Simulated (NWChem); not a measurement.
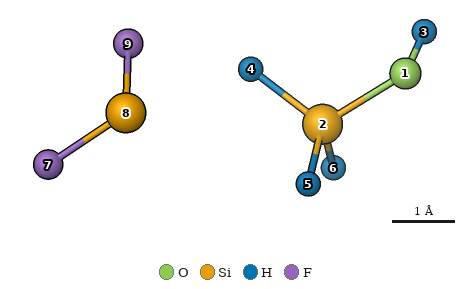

The structure as given in the input (ball-and-stick view, seen at a tilt; atoms are numbered from 1 in the order of the input). Bond lengths as drawn: F–Si 1.60 Å, H–O 0.96 Å, H–Si 1.48 to 1.49 Å and O–Si 1.65 Å.

## Single-point calculation of Si2H4OF2

- system: Si2H4OF2
- method: r2SCAN/6-311+G**, RKS (NWChem 7.3.0)

## Input
```
start run
title "F2H4OSi2 r2SCAN"
memory total 2200 mb
charge 0

geometry noautosym nocenter noautoz
 O        0.636700      -1.030300       0.419000
 Si      -0.035700       0.346500      -0.187000
 H        0.069100      -1.629200       0.904700
 H       -1.128300       0.045700      -1.152800
 H        1.060500       1.064900      -0.875600
 H       -0.602300       1.202400       0.891700
 F       -0.445930       2.223420      -4.871710
 Si       0.212800       0.854960      -4.363560
 F       -1.083950       0.086690      -3.822210
end

basis "ao basis" spherical bse
 * library 6-311+G**
end

dft
 xc r2scan
 grid fine
 convergence energy 1e-08
 maxiter 100
 mulliken
 print low
end

task dft energy
```

Run as:
```bash
nwchem run.nw > run.out
```

## Output
```
Northwest Computational Chemistry Package (NWChem) 7.3.0
             --------------------------------------------------------

           Job information
           ---------------

    nwchem branch   = 7.3.0
    use scalapack   = T
    input           = run.nw
    prefix          = run.
    data base       = ./run.db
    status          = startup
    nproc           =        1

           Memory information
           ------------------

    heap     =     72089594 doubles =      550.0 Mbytes
    stack    =     72089599 doubles =      550.0 Mbytes
    global   =    144179200 doubles =     1100.0 Mbytes (distinct from heap & stack)
    total    =    288358393 doubles =     2200.0 Mbytes
    verify   = yes
    hardfail = no

           Directory information
           ---------------------

  0 permanent = .
  0 scratch   = .

                                NWChem Input Module
                                -------------------

                                  F2H4OSi2 r2SCAN
                                  ---------------

 Scaling coordinates for geometry "geometry" by  1.889725989
 (inverse scale =  0.529177249)

                             Geometry "geometry" -> ""
                             -------------------------

 Output coordinates in angstroms (scale by  1.889725989 to convert to a.u.)

  No.       Tag          Charge          X              Y              Z
 ---- ---------------- ---------- -------------- -------------- --------------
    1 O                    8.0000     0.63670000    -1.03030000     0.41900000
    2 Si                  14.0000    -0.03570000     0.34650000    -0.18700000
    3 H                    1.0000     0.06910000    -1.62920000     0.90470000
    4 H                    1.0000    -1.12830000     0.04570000    -1.15280000
    5 H                    1.0000     1.06050000     1.06490000    -0.87560000
    6 H                    1.0000    -0.60230000     1.20240000     0.89170000
    7 F                    9.0000    -0.44593000     2.22342000    -4.87171000
    8 Si                  14.0000     0.21280000     0.85496000    -4.36356000
    9 F                    9.0000    -1.08395000     0.08669000    -3.82221000

      Atomic Mass
      -----------

      O                 15.994910
      Si                27.976930
      H                  1.007825
      F                 18.998400

 Effective nuclear repulsion energy (a.u.)     261.8015038703

            Nuclear Dipole moment (a.u.)
            ----------------------------
        X                 Y               Z
 ---------------- ---------------- ----------------
   -12.8443163663    56.7916138814  -262.3565549396

            XYZ format geometry
            -------------------
     9
 geometry
 O                     0.63670000    -1.03030000     0.41900000
 Si                   -0.03570000     0.34650000    -0.18700000
 H                     0.06910000    -1.62920000     0.90470000
 H                    -1.12830000     0.04570000    -1.15280000
 H                     1.06050000     1.06490000    -0.87560000
 H                    -0.60230000     1.20240000     0.89170000
 F                    -0.44593000     2.22342000    -4.87171000
 Si                    0.21280000     0.85496000    -4.36356000
 F                    -1.08395000     0.08669000    -3.82221000

 ==============================================================================
                                internuclear distances
 ------------------------------------------------------------------------------
       center one      |      center two      | atomic units |  angstroms
 ------------------------------------------------------------------------------
    2 Si               |   1 O                |     3.11371  |     1.64771
    3 H                |   1 O                |     1.80936  |     0.95747
    4 H                |   2 Si               |     2.81374  |     1.48897
    5 H                |   2 Si               |     2.79777  |     1.48051
    6 H                |   2 Si               |     2.81385  |     1.48902
    8 Si               |   7 F                |     3.02641  |     1.60151
    9 F                |   8 Si               |     3.02643  |     1.60152
 ------------------------------------------------------------------------------
                         number of included internuclear distances:          7
 ==============================================================================

 ==============================================================================
                                 internuclear angles
 ------------------------------------------------------------------------------
        center 1       |       center 2       |       center 3       |  degrees
 ------------------------------------------------------------------------------
    2 Si               |   1 O                |   3 H                |   117.86
    1 O                |   2 Si               |   4 H                |   111.67
    1 O                |   2 Si               |   5 H                |   105.92
    1 O                |   2 Si               |   6 H                |   111.66
    4 H                |   2 Si               |   5 H                |   109.86
    4 H                |   2 Si               |   6 H                |   107.87
    5 H                |   2 Si               |   6 H                |   109.86
    7 F                |   8 Si               |   9 F                |   100.61
 ------------------------------------------------------------------------------
                            number of included internuclear angles:          8
 ==============================================================================

 Summary of "ao basis" -> "" (spherical)
 ------------------------------------------------------------------------------
       Tag                 Description            Shells   Functions and Types
 ---------------- ------------------------------  ------  ---------------------
 *                         6-311+G**                  on all atoms

                                 NWChem DFT Module
                                 -----------------

                                  F2H4OSi2 r2SCAN

                      Basis "ao basis" -> "ao basis" (spherical)
                      -----
  [basis functions not shown]

 Summary of "ao basis" -> "ao basis" (spherical)
 ------------------------------------------------------------------------------
       Tag                 Description            Shells   Functions and Types
 ---------------- ------------------------------  ------  ---------------------
 O                         6-311+G**                10       22   5s4p1d
 Si                        6-311+G**                14       30   7s6p1d
 H                         6-311+G**                 4        6   3s1p
 F                         6-311+G**                10       22   5s4p1d

  Caching 1-el integrals
   Time after variat. SCF:      0.8

     ---------------------------------------------
      Total Density - Mulliken Population Analysis
     ---------------------------------------------

    Atom       Charge   Shell Charges
 -----------   ------   -------------------------------------------------------
    1 O    8     8.81   1.08  0.91  1.03  1.02  2.32  0.79  1.72 -0.11  0.04  0.01
    2 Si  14    13.25   0.79  1.18  0.97  1.02  0.78  0.52  1.95  3.94  0.53  1.13  0.23  0.03  0.03  0.16
    3 H    1     0.58   0.21  0.25  0.07  0.05
    4 H    1     1.12   0.23  0.58  0.30  0.01
    5 H    1     1.11   0.23  0.57  0.29  0.01
    6 H    1     1.12   0.23  0.58  0.30  0.01
    7 F    9     9.45   1.08  0.92  1.21  1.11  2.56  0.88  1.84 -0.16  0.01  0.00
    8 Si  14    13.09   0.79  1.18  0.98  1.01  0.93  1.19  1.93  3.95  0.34  0.40  0.11  0.11  0.01  0.15
    9 F    9     9.46   1.08  0.92  1.21  1.11  2.56  0.88  1.84 -0.15  0.01  0.00
   Time prior to 1st pass:      0.8

           Memory utilization after 1st SCF pass:
           Heap Space remaining (MW):       36.16            36157370
          Stack Space remaining (MW):       72.09            72088556

   convergence    iter        energy       DeltaE   RMS-Dens  Diis-err    time
 ---------------- ----- ----------------- --------- --------- ---------  ------
 d= 0,ls=0.0,diis     1   -856.1897755164 -1.12D+03  9.99D-03  1.92D+00     4.8
 d= 0,ls=0.0,diis     2   -855.8763768528  3.13D-01  6.72D-03  5.17D+00     8.5
 d= 0,ls=0.0,diis     3   -856.3226285081 -4.46D-01  8.71D-04  1.29D-01    12.2
 d= 0,ls=0.0,diis     4   -856.3310799212 -8.45D-03  3.96D-04  1.07D-02    15.9
 d= 0,ls=0.0,diis     5   -856.3317450443 -6.65D-04  1.68D-04  3.22D-03    19.9
  Resetting Diis
 d= 0,ls=0.0,diis     6   -856.3320211387 -2.76D-04  3.11D-05  4.04D-05    23.9
 d= 0,ls=0.0,diis     7   -856.3320244694 -3.33D-06  1.34D-05  2.34D-06    27.9
 d= 0,ls=0.0,diis     8   -856.3320242862  1.83D-07  6.85D-06  4.41D-06    31.9
 d= 0,ls=0.0,diis     9   -856.3320246555 -3.69D-07  1.55D-06  2.95D-07    35.9
 d= 0,ls=0.0,diis    10   -856.3320246782 -2.26D-08  3.82D-07  4.76D-09    39.9
 d= 0,ls=0.0,diis    11   -856.3320246786 -3.98D-10  1.05D-07  1.36D-09    43.8

         Total DFT energy =     -856.332024678589
      One electron energy =    -1708.978881205481
           Coulomb energy =      663.621355564504
    Exchange-Corr. energy =      -72.776002907959
 Nuclear repulsion energy =      261.801503870348

 Numeric. integr. density =       57.999999718966

     Total iterative time =     43.1s

     ---------------------------------------------
      Total Density - Mulliken Population Analysis
     ---------------------------------------------

    Atom       Charge   Shell Charges
 -----------   ------   -------------------------------------------------------
    1 O    8     8.50   1.08  0.91  0.97  1.00  2.10  0.83  1.65 -0.11  0.06  0.01
    2 Si  14    13.41   0.79  1.18  0.95  1.03  0.78  0.53  1.97  3.91  0.65  1.24  0.11  0.03  0.03  0.22
    3 H    1     0.71   0.26  0.34  0.04  0.07
    4 H    1     1.11   0.25  0.59  0.26  0.01
    5 H    1     1.12   0.25  0.60  0.26  0.01
    6 H    1     1.13   0.25  0.60  0.27  0.01
    7 F    9     9.18   1.08  0.92  1.17  1.09  2.37  0.90  1.80 -0.18  0.03  0.00
    8 Si  14    13.64   0.79  1.18  0.97  1.02  0.95  1.28  1.96  3.91  0.50  0.66  0.08  0.08  0.01  0.25
    9 F    9     9.18   1.08  0.92  1.17  1.09  2.37  0.90  1.80 -0.18  0.03  0.00

     -------------------------------------------
      Total Density - Lowdin Population Analysis
     -------------------------------------------

    Atom       Charge   Shell Charges
 -----------   ------   -------------------------------------------------------
    1 O    8     8.48   1.03  0.95  0.97  0.82  2.03  0.56  1.57  0.13  0.40  0.01
    2 Si  14    13.32   0.90  1.08  0.94  1.01  0.48  0.31  2.16  3.53  0.83  1.13  0.43  0.09  0.13  0.30
    3 H    1     0.90   0.27  0.34  0.10  0.20
    4 H    1     1.09   0.26  0.52  0.28  0.03
    5 H    1     1.09   0.26  0.52  0.28  0.02
    6 H    1     1.11   0.26  0.53  0.29  0.02
    7 F    9     9.45   1.03  0.96  1.18  1.00  2.33  0.70  1.66  0.18  0.42  0.00
    8 Si  14    13.09   0.90  1.08  0.96  1.01  0.63  0.52  2.15  3.52  0.71  0.76  0.22  0.19  0.06  0.36
    9 F    9     9.46   1.03  0.96  1.18  1.00  2.33  0.70  1.65  0.18  0.43  0.00

 Task  times  cpu:       43.8s     wall:       43.8s
 Total times  cpu:       43.9s     wall:       43.9s
```

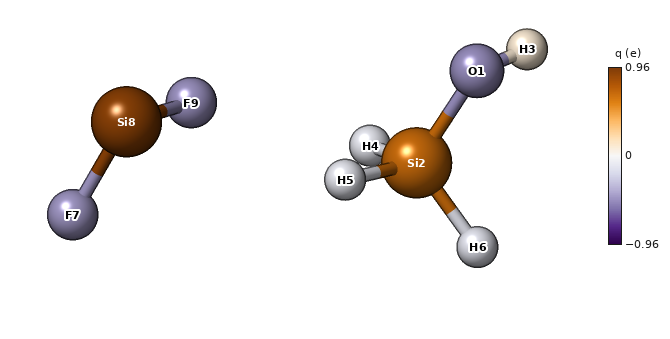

Löwdin charges, as the colour of each atom (ball-and-stick view, seen at a tilt; atoms are numbered from 1 in the order of the input). By element: O −0.48, Si +0.68 to +0.91, H −0.11 to +0.10 and F −0.46 to −0.45 e.

## Summary

- outcome: converged
- total energy: −856.332025 hartree
- hardware: 1 thread of Intel Xeon @ 2.90GHz (Ice Lake), 16 GiB of memory available, shared host
- wall time: 44 s
- peak memory: 0.12 GiB
